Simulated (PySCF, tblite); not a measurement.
# C5H10AsNO: infrared bands, NMR shifts, spin-spin couplings, electronic excitations and core binding energies in gas and solvents, part 3 of 4

tblite 0.8.0 and PySCF 2.14.0. Atoms count from 0. The steps go on from the part before.

## (9) Core-electron binding energies: SCAN, X2C

Job settings and geometry (Å):

```
{"job": {"kind": "xps"}, "charge": 0, "multiplicity": 1}
N      2.835064    -0.418966     0.902936
C      1.712174     0.345517     0.843362
O      1.549372     1.313874     1.559159
C      0.675995    -0.112764    -0.162630
C     -0.244855     1.020970    -0.612170
C     -1.641863     0.492877    -0.912920
C     -2.071659    -0.386890     0.252938
As    -0.507101    -1.506223     0.711745
H      2.935660    -1.269739     0.369946
H      3.505763    -0.219176     1.632883
H      1.166694    -0.610086    -1.012799
H      0.184571     1.552495    -1.477001
H     -0.285870     1.745133     0.217753
H     -1.634510    -0.103286    -1.842122
H     -2.348881     1.324478    -1.074373
H     -2.941394    -1.023196     0.032912
H     -2.311018     0.215635     1.143431
H     -0.610826    -2.355589    -0.557780
```

Level: delta-SCF UKS SCAN, pcX-2 on the ionised atom, pcseg-1 elsewhere, spin-free X2C.

Standard output:

```text
ground state, core basis on atom 0 (N), 206 functions
  cycle   1  E = -2581.76342731  |g| = 8.63e-01
  cycle   2  E = -2580.91064968  |g| = 2.10e+00
  cycle   3  E = -2581.89925117  |g| = 3.79e-01
  cycle   4  E = -2581.92881542  |g| = 1.28e-01
  cycle   5  E = -2581.93230637  |g| = 3.15e-02
  cycle   6  E = -2581.93260482  |g| = 1.02e-02
  cycle   7  E = -2581.93263664  |g| = 3.63e-03
  cycle   8  E = -2581.93263754  |g| = 1.22e-03
  cycle   9  E = -2581.93263918  |g| = 3.12e-04
  E(ground) = -2581.85279184 Eh
hole in N 1s of atom 0
  cycle   1  E = -2566.32242817  |g| = 1.86e+00
  cycle   2  E = -2563.59327050  |g| = 2.74e+00
  cycle   3  E = -2566.65709392  |g| = 8.45e-01
  cycle   4  E = -2566.78811729  |g| = 7.52e-01
  cycle   5  E = -2566.98435037  |g| = 2.68e-01
  cycle   6  E = -2567.01675534  |g| = 8.87e-02
  cycle   7  E = -2567.02035459  |g| = 2.19e-02
  cycle   8  E = -2567.02056374  |g| = 1.07e-02
  cycle   9  E = -2567.02063130  |g| = 2.64e-03
  cycle  10  E = -2567.02063452  |g| = 1.14e-03
  cycle  11  E = -2567.02063801  |g| = 4.92e-04
  E(ion) = -2566.93964489 Eh   <S^2> = 0.7643   hole on atom = 1.000   binding energy = 405.807 eV
ground state, core basis on atom 1 (C), 206 functions
  cycle   1  E = -2581.92514080  |g| = 5.81e-02
  cycle   2  E = -2581.92509362  |g| = 2.18e-02
  cycle   3  E = -2581.92506109  |g| = 2.45e-02
  cycle   4  E = -2581.92520589  |g| = 6.54e-03
  cycle   5  E = -2581.92521499  |g| = 9.68e-04
  cycle   6  E = -2581.92521364  |g| = 3.29e-04
  E(ground) = -2581.84744641 Eh
hole in C 1s of atom 1
  cycle   1  E = -2570.58154571  |g| = 1.51e+00
  cycle   2  E = -2568.27441238  |g| = 2.46e+00
  cycle   3  E = -2570.88570328  |g| = 6.45e-01
  cycle   4  E = -2571.00079815  |g| = 5.39e-01
  cycle   5  E = -2571.07856898  |g| = 3.74e-01
  cycle   6  E = -2571.13524175  |g| = 9.63e-02
  cycle   7  E = -2571.13979292  |g| = 3.22e-02
  cycle   8  E = -2571.14025314  |g| = 1.30e-02
  cycle   9  E = -2571.14033670  |g| = 4.25e-03
  cycle  10  E = -2571.14034539  |g| = 1.70e-03
  cycle  11  E = -2571.14034793  |g| = 8.59e-04
  cycle  12  E = -2571.14034885  |g| = 4.54e-04
  E(ion) = -2571.06110082 Eh   <S^2> = 0.7794   hole on atom = 1.000   binding energy = 293.511 eV
ground state, core basis on atom 2 (O), 206 functions
  cycle   1  E = -2581.94742551  |g| = 9.83e-02
  cycle   2  E = -2581.94590622  |g| = 9.69e-02
  cycle   3  E = -2581.94645008  |g| = 8.12e-02
  cycle   4  E = -2581.94770013  |g| = 7.17e-03
  cycle   5  E = -2581.94771454  |g| = 1.00e-03
  cycle   6  E = -2581.94771316  |g| = 3.98e-04
  E(ground) = -2581.86723791 Eh
hole in O 1s of atom 2
  cycle   1  E = -2561.38492698  |g| = 2.23e+00
  cycle   2  E = -2560.66070910  |g| = 2.28e+00
  cycle   3  E = -2562.07009048  |g| = 5.58e-01
  cycle   4  E = -2562.12546101  |g| = 4.46e-01
  cycle   5  E = -2562.21951576  |g| = 9.53e-02
  cycle   6  E = -2562.22245317  |g| = 5.41e-02
  cycle   7  E = -2562.22399221  |g| = 8.24e-03
  cycle   8  E = -2562.22402333  |g| = 4.25e-03
  cycle   9  E = -2562.22403232  |g| = 1.77e-03
  cycle  10  E = -2562.22403580  |g| = 9.30e-04
  cycle  11  E = -2562.22403513  |g| = 4.86e-04
  E(ion) = -2562.14515210 Eh   <S^2> = 0.7639   hole on atom = 1.000   binding energy = 536.665 eV
ground state, core basis on atom 3 (C), 206 functions
  cycle   1  E = -2581.92015715  |g| = 8.50e-02
  cycle   2  E = -2581.91610003  |g| = 1.56e-01
  cycle   3  E = -2581.92075485  |g| = 3.03e-02
  cycle   4  E = -2581.92091772  |g| = 1.21e-02
  cycle   5  E = -2581.92094855  |g| = 9.72e-04
  cycle   6  E = -2581.92095076  |g| = 4.04e-04
  E(ground) = -2581.84296313 Eh
hole in C 1s of atom 3
  cycle   1  E = -2570.65304417  |g| = 1.53e+00
  cycle   2  E = -2569.06600361  |g| = 2.38e+00
  cycle   3  E = -2571.09092062  |g| = 6.08e-01
  cycle   4  E = -2571.08361790  |g| = 6.38e-01
  cycle   5  E = -2571.23597563  |g| = 1.56e-01
  cycle   6  E = -2571.24600994  |g| = 6.27e-02
  cycle   7  E = -2571.24771684  |g| = 1.01e-02
  cycle   8  E = -2571.24777644  |g| = 4.05e-03
  cycle   9  E = -2571.24778700  |g| = 1.74e-03
  cycle  10  E = -2571.24779116  |g| = 1.08e-03
  cycle  11  E = -2571.24779228  |g| = 3.74e-04
  E(ion) = -2571.16909330 Eh   <S^2> = 0.7750   hole on atom = 1.000   binding energy = 290.451 eV
ground state, core basis on atom 4 (C), 206 functions
  cycle   1  E = -2581.92023581  |g| = 5.76e-02
  cycle   2  E = -2581.92019304  |g| = 2.03e-02
  cycle   3  E = -2581.92016980  |g| = 2.28e-02
  cycle   4  E = -2581.92028669  |g| = 6.88e-03
  cycle   5  E = -2581.92029609  |g| = 7.89e-04
  cycle   6  E = -2581.92029616  |g| = 2.96e-04
  E(ground) = -2581.84205271 Eh
hole in C 1s of atom 4
  cycle   1  E = -2570.67470787  |g| = 1.52e+00
  cycle   2  E = -2569.67522278  |g| = 2.02e+00
  cycle   3  E = -2571.17284469  |g| = 4.06e-01
  cycle   4  E = -2571.20575282  |g| = 3.12e-01
  cycle   5  E = -2571.24149260  |g| = 1.24e-01
  cycle   6  E = -2571.24671312  |g| = 5.20e-02
  cycle   7  E = -2571.24787988  |g| = 1.13e-02
  cycle   8  E = -2571.24794200  |g| = 5.14e-03
  cycle   9  E = -2571.24795786  |g| = 1.67e-03
  cycle  10  E = -2571.24795932  |g| = 9.78e-04
  cycle  11  E = -2571.24795941  |g| = 5.11e-04
  cycle  12  E = -2571.24796109  |g| = 1.71e-04
  E(ion) = -2571.16917326 Eh   <S^2> = 0.7688   hole on atom = 1.000   binding energy = 290.424 eV
ground state, core basis on atom 5 (C), 206 functions
  cycle   1  E = -2581.92034679  |g| = 5.88e-02
  cycle   2  E = -2581.92029381  |g| = 2.48e-02
  cycle   3  E = -2581.92033190  |g| = 2.11e-02
  cycle   4  E = -2581.92043981  |g| = 3.02e-03
  cycle   5  E = -2581.92044601  |g| = 9.42e-04
  cycle   6  E = -2581.92044405  |g| = 2.56e-04
  E(ground) = -2581.84215917 Eh
hole in C 1s of atom 5
  cycle   1  E = -2570.66973813  |g| = 1.51e+00
  cycle   2  E = -2568.29814701  |g| = 2.52e+00
  cycle   3  E = -2571.02590533  |g| = 6.36e-01
  cycle   4  E = -2571.12968463  |g| = 5.10e-01
  cycle   5  E = -2571.21198019  |g| = 2.57e-01
  cycle   6  E = -2571.23948692  |g| = 6.72e-02
  cycle   7  E = -2571.24145235  |g| = 1.82e-02
  cycle   8  E = -2571.24162145  |g| = 8.84e-03
  cycle   9  E = -2571.24167329  |g| = 2.78e-03
  cycle  10  E = -2571.24167732  |g| = 1.96e-03
  cycle  11  E = -2571.24167979  |g| = 8.97e-04
  cycle  12  E = -2571.24168024  |g| = 3.43e-04
  E(ion) = -2571.16261743 Eh   <S^2> = 0.7691   hole on atom = 1.000   binding energy = 290.605 eV
ground state, core basis on atom 6 (C), 206 functions
  cycle   1  E = -2581.92108111  |g| = 5.82e-02
  cycle   2  E = -2581.92103189  |g| = 2.32e-02
  cycle   3  E = -2581.92104122  |g| = 2.19e-02
  cycle   4  E = -2581.92115983  |g| = 3.51e-03
  cycle   5  E = -2581.92116256  |g| = 8.60e-04
  cycle   6  E = -2581.92116211  |g| = 3.47e-04
  E(ground) = -2581.84304712 Eh
hole in C 1s of atom 6
  cycle   1  E = -2570.66583130  |g| = 1.52e+00
  cycle   2  E = -2568.03213230  |g| = 2.56e+00
  cycle   3  E = -2571.00245461  |g| = 6.85e-01
  cycle   4  E = -2571.12668616  |g| = 5.44e-01
  cycle   5  E = -2571.21446185  |g| = 2.90e-01
  cycle   6  E = -2571.25117991  |g| = 6.92e-02
  cycle   7  E = -2571.25325633  |g| = 2.01e-02
  cycle   8  E = -2571.25346790  |g| = 9.06e-03
  cycle   9  E = -2571.25351273  |g| = 3.96e-03
  cycle  10  E = -2571.25352416  |g| = 2.13e-03
  cycle  11  E = -2571.25352691  |g| = 8.57e-04
  cycle  12  E = -2571.25352844  |g| = 3.39e-04
  E(ion) = -2571.17456890 Eh   <S^2> = 0.7728   hole on atom = 1.000   binding energy = 290.304 eV
```

Run time: 2.5 min. Hardware: 1 thread of Arm Neoverse N1, shared host; peak memory 0.86 GiB.

The holes in one table. −ε is the ground-state orbital energy:

```tsv
hole	stands for	environment	ΔSCF (eV)	−ε (eV)	⟨S²⟩
N1s on N0	N0	amide-type nitrogen	405.81	386.6	0.764
C1s on C1	C1	amide carbonyl carbon	293.51	276.3	0.779
O1s on O2	O2	amide-type carbonyl oxygen	536.67	515.5	0.764
C1s on C3	C3	sp3 CH bonded to As, α to a carbonyl	290.45	274.3	0.775
C1s on C4	C4	sp3 CH2 in a ring	290.42	273.7	0.769
C1s on C5	C5	sp3 CH2 in a ring	290.61	273.8	0.769
C1s on C6	C6	sp3 CH2 bonded to As	290.30	273.9	0.773
```

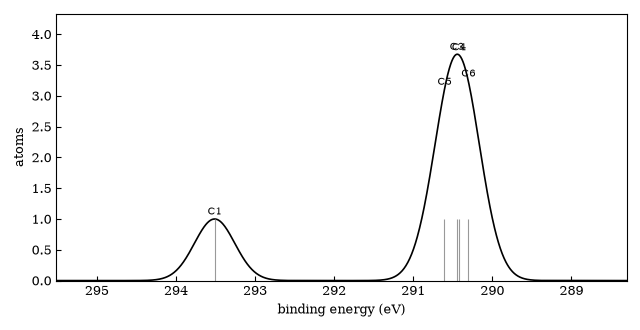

The C1s photoelectron lines, weighted by the number of atoms. Lines are broadened to a width of 0.60 eV (Gaussian).

## (10) Shielding tensors: PBE0/pcSseg-1 in acetonitrile

Same as in step 9 but for these lines:

```diff
@@ -1,2 +1,2 @@
-{"job": {"kind": "xps"}, "charge": 0, "multiplicity": 1}
+{"job": {"kind": "nmr", "xc": "PBE0", "basis": "pcSseg-1", "solvent": "acetonitrile", "pop": true}, "charge": 0, "multiplicity": 1}
 N      2.835064    -0.418966     0.902936
```

Level: GIAO PBE0/pcSseg-1 NMR shielding, non-relativistic, IEF-PCM acetonitrile.

Standard output:

```text
coarse grid: 68256 points
cycle   1  E = -2561.3710051605  dE =  2.604e-01  |g| = 1.067e+00  |ddm| = 3.944e+00
cycle   2  E = -2561.0704098661  dE =  3.006e-01  |g| = 1.578e+00  |ddm| = 2.108e+00
cycle   3  E = -2561.5031976609  dE = -4.328e-01  |g| = 3.208e-01  |ddm| = 1.659e+00
cycle   4  E = -2561.5200455209  dE = -1.685e-02  |g| = 9.139e-02  |ddm| = 2.556e-01
cycle   5  E = -2561.5214975862  dE = -1.452e-03  |g| = 1.871e-02  |ddm| = 8.055e-02
cycle   6  E = -2561.5215778079  dE = -8.022e-05  |g| = 4.869e-03  |ddm| = 1.815e-02
cycle   7  E = -2561.5215822202  dE = -4.412e-06  |g| = 1.072e-03  |ddm| = 4.947e-03
final grid: 145040 points
cycle   8  E = -2561.5216211324  dE = -3.924e-09  |g| = 1.570e-03  |ddm| = 4.571e-03
cycle   9  E = -2561.5216204284  dE =  7.040e-07  |g| = 2.449e-03  |ddm| = 3.535e-03
cycle  10  E = -2561.5216216793  dE = -1.251e-06  |g| = 2.990e-04  |ddm| = 2.051e-03
cycle  11  E = -2561.5216216957  dE = -1.648e-08  |g| = 3.293e-05  |ddm| = 2.758e-04
cycle  12  E = -2561.5216216960  dE = -2.065e-10  |g| = 1.334e-05  |ddm| = 4.701e-05
converged SCF energy = -2561.5216216960

GIAO shielding tensors (ppm)
atom      isotropic    diamagn.    paramagn.     s11        s22        s33       span
  0 N      143.899     321.649    -177.750     42.410    149.247    240.039    197.630
  1 C        4.546     246.431    -241.884    -76.189     -7.373     97.202    173.391
  2 O      -34.705     403.534    -438.239   -306.453   -147.684    350.022    656.475
  3 C      143.567     251.188    -107.622    109.846    145.753    175.101     65.255
  4 C      151.629     246.262     -94.633    121.915    162.534    170.439     48.523
  5 C      147.658     247.449     -99.790    117.341    156.063    169.571     52.229
  6 C      156.978     249.435     -92.457    129.711    162.975    178.247     48.536
  7 As    1395.269    2874.697   -1479.428   1062.263   1531.031   1592.514    530.251
  8 H       25.854      31.559      -5.705     20.982     25.282     31.298     10.316
  9 H       26.399      27.924      -1.525     21.352     22.236     35.608     14.256
 10 H       28.265      33.350      -5.085     24.602     25.653     34.539      9.937
 11 H       29.302      30.005      -0.703     23.638     27.269     36.999     13.361
 12 H       29.342      31.225      -1.883     23.992     28.624     35.409     11.417
 13 H       29.652      30.583      -0.931     25.373     26.820     36.762     11.389
 14 H       28.933      28.615       0.318     23.218     26.124     37.456     14.238
 15 H       29.369      29.019       0.350     23.757     26.329     38.020     14.262
 16 H       29.808      29.947      -0.139     24.604     27.044     37.776     13.172
 17 H       27.536      30.466      -2.930     21.353     23.233     38.023     16.670
```

Run time: 61 s. Hardware: 1 thread of Arm Neoverse N1, shared host; peak memory 1.3 GiB.

This run: δ C1 180.9, C3 41.9, C5 37.8, C4 33.8, H8 5.39, H9 4.84 ppm.

## (11) Shielding tensors: PBE0/pcSseg-1 in chloroform

Same as in step 10 but for these lines:

```diff
@@ -1,2 +1,2 @@
-{"job": {"kind": "nmr", "xc": "PBE0", "basis": "pcSseg-1", "solvent": "acetonitrile", "pop": true}, "charge": 0, "multiplicity": 1}
+{"job": {"kind": "nmr", "xc": "PBE0", "basis": "pcSseg-1", "solvent": "chloroform", "pop": false}, "charge": 0, "multiplicity": 1}
 N      2.835064    -0.418966     0.902936
```

With the program's defaults for keys left out, this is: GIAO PBE0/pcSseg-1 NMR shielding, non-relativistic, IEF-PCM chloroform.

Standard output:

```text
coarse grid: 68256 points
cycle   1  E = -2561.3627567506  dE =  2.685e-01  |g| = 1.072e+00  |ddm| = 3.944e+00
cycle   2  E = -2561.0225248425  dE =  3.402e-01  |g| = 1.638e+00  |ddm| = 2.236e+00
cycle   3  E = -2561.4969189116  dE = -4.744e-01  |g| = 3.374e-01  |ddm| = 1.786e+00
cycle   4  E = -2561.5157305193  dE = -1.881e-02  |g| = 9.523e-02  |ddm| = 2.725e-01
cycle   5  E = -2561.5173190706  dE = -1.589e-03  |g| = 2.032e-02  |ddm| = 8.619e-02
cycle   6  E = -2561.5174164305  dE = -9.736e-05  |g| = 5.123e-03  |ddm| = 2.047e-02
cycle   7  E = -2561.5174214309  dE = -5.000e-06  |g| = 1.200e-03  |ddm| = 5.352e-03
final grid: 145040 points
cycle   8  E = -2561.5174603970  dE =  6.853e-08  |g| = 1.751e-03  |ddm| = 4.725e-03
cycle   9  E = -2561.5174594029  dE =  9.941e-07  |g| = 2.835e-03  |ddm| = 3.901e-03
cycle  10  E = -2561.5174610771  dE = -1.674e-06  |g| = 3.701e-04  |ddm| = 2.318e-03
cycle  11  E = -2561.5174611030  dE = -2.586e-08  |g| = 3.390e-05  |ddm| = 3.476e-04
cycle  12  E = -2561.5174611032  dE = -2.337e-10  |g| = 1.260e-05  |ddm| = 4.828e-05
converged SCF energy = -2561.5174611032

GIAO shielding tensors (ppm)
atom      isotropic    diamagn.    paramagn.     s11        s22        s33       span
  0 N      146.078     321.732    -175.654     47.327    148.485    242.423    195.095
  1 C        5.823     246.378    -240.555    -77.900     -1.509     96.878    174.778
  2 O      -47.542     402.916    -450.458   -329.230   -162.544    349.148    678.378
  3 C      143.768     251.206    -107.437    110.318    145.395    175.592     65.274
  4 C      151.512     245.997     -94.486    121.508    162.566    170.462     48.953
  5 C      147.404     247.467    -100.064    117.287    155.603    169.321     52.034
  6 C      156.911     249.329     -92.418    129.681    162.906    178.146     48.465
  7 As    1395.227    2874.458   -1479.231   1064.373   1533.220   1588.089    523.715
  8 H       26.147      31.817      -5.670     21.279     25.556     31.608     10.329
  9 H       26.536      28.097      -1.561     21.495     22.358     35.755     14.260
 10 H       28.433      33.501      -5.068     24.780     25.863     34.656      9.877
 11 H       29.327      30.004      -0.677     23.638     27.326     37.016     13.378
 12 H       29.203      31.016      -1.814     23.861     28.414     35.332     11.471
 13 H       29.710      30.630      -0.920     25.434     26.905     36.792     11.359
 14 H       28.930      28.618       0.312     23.229     26.120     37.442     14.213
 15 H       29.413      29.058       0.354     23.815     26.387     38.036     14.221
 16 H       29.786      29.896      -0.110     24.584     27.009     37.764     13.180
 17 H       27.649      30.520      -2.871     21.462     23.396     38.089     16.627
```

Run time: 56 s. Hardware: 1 thread of Arm Neoverse N1, shared host; peak memory 1.2 GiB.

In short: δ C1 179.3, C3 41.4, C5 37.8, C4 33.7, H8 5.10, H9 4.71 ppm.

## (12) Excited states and response: CAM-B3LYP/def2-SVPD in acetonitrile

Same as in step 11 but for these lines:

```diff
@@ -1,2 +1,2 @@
-{"job": {"kind": "nmr", "xc": "PBE0", "basis": "pcSseg-1", "solvent": "chloroform", "pop": false}, "charge": 0, "multiplicity": 1}
+{"job": {"kind": "uv", "xc": "CAM-B3LYP", "basis": "def2-SVPD", "solvent": "acetonitrile", "nstates": 6, "ntriplets": 0}, "charge": 0, "multiplicity": 1}
 N      2.835064    -0.418966     0.902936
```

With the program's defaults for keys left out, this is: TDDFT CAM-B3LYP/def2-SVPD, vertical, IEF-PCM acetonitrile (non-equilibrium linear response), core orbitals frozen in the response.

Standard output:

```text
coarse grid: 68256 points
cycle   1  E = -2561.7662352985  dE =  4.907e-01  |g| = 8.402e-01  |ddm| = 6.548e+00
cycle   2  E = -2561.6062722968  dE =  1.600e-01  |g| = 1.282e+00  |ddm| = 2.332e+00
cycle   3  E = -2561.9051887390  dE = -2.989e-01  |g| = 1.102e-01  |ddm| = 1.400e+00
cycle   4  E = -2561.9071656009  dE = -1.977e-03  |g| = 5.276e-02  |ddm| = 1.993e-01
cycle   5  E = -2561.9077323744  dE = -5.668e-04  |g| = 6.117e-03  |ddm| = 8.581e-02
cycle   6  E = -2561.9077435950  dE = -1.122e-05  |g| = 2.854e-03  |ddm| = 1.903e-02
cycle   7  E = -2561.9077457339  dE = -2.139e-06  |g| = 9.353e-04  |ddm| = 7.127e-03
final grid: 145040 points
cycle   8  E = -2561.9077554268  dE = -3.059e-07  |g| = 1.012e-03  |ddm| = 1.401e-02
cycle   9  E = -2561.9077553478  dE =  7.899e-08  |g| = 1.245e-03  |ddm| = 3.663e-03
cycle  10  E = -2561.9077556808  dE = -3.330e-07  |g| = 1.059e-04  |ddm| = 1.743e-03
cycle  11  E = -2561.9077556836  dE = -2.725e-09  |g| = 5.825e-05  |ddm| = 2.222e-04
cycle  12  E = -2561.9077556847  dE = -1.108e-09  |g| = 1.262e-05  |ddm| = 2.174e-04
cycle  13  E = -2561.9077556847  dE = -3.820e-11  |g| = 4.976e-06  |ddm| = 3.310e-05
converged SCF energy = -2561.9077556847

Static polarisability (au): isotropic 142.164, principal 127.124 146.599 152.768

Singlet excitations
state   eV       nm        f      main configurations
  1   5.8562    211.7   0.00602   H-1->L 0.45, H->L 0.20, H-1->L+2 0.17
  2   6.0158    206.1   0.11922   H->L 0.75, H-1->L 0.11
  3   6.3209    196.1   0.06358   H->L+1 0.82, H->L+3 0.12
  4   6.8354    181.4   0.07651   H->L+2 0.82
  5   7.1415    173.6   0.08567   H-2->L 0.73
  6   7.2739    170.5   0.08371   H-1->L+1 0.75
```

Run time: 2 min. Hardware: 1 thread of Arm Neoverse N1, shared host; peak memory 1.5 GiB.

In short: HOMO -8.29 eV, LUMO 0.98 eV; lowest singlet 5.86 eV.

## (13) Run by run: NMR shifts

Shifts (ppm) of some atoms, chosen among heavy atoms and hydrogens apart, with basis size and wall time:

```tsv
run	C1	C3	H8	H10	N0	O2	As7	functions	time
PBE0/pcSseg-1	175.4	40.2	4.44	2.52	114.2	415.4	514	210	59 s
CAM-B3LYP/pcSseg-1	180.8	40.4	4.33	2.39	115.5	422.4	527	210	79 s
PBE0/pcSseg-1 in acetonitrile	180.9	41.9	5.39	2.98	124.6	377.7	520	210	61 s
PBE0/pcSseg-1 in chloroform	179.3	41.4	5.10	2.81	121.7	388.5	519	210	56 s
```

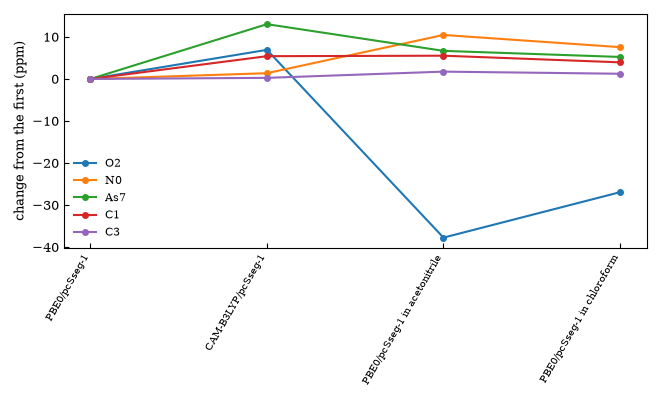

How five of the tabulated atoms move from run to run.

The continuum's effect on the ground state:

```tsv
solvent	ε	polarisation energy (Eh)	μ (D)
chloroform	4.71	-0.0120	4.08
acetonitrile	35.69	-0.0178	4.54
```

[end of part 3 of 4]
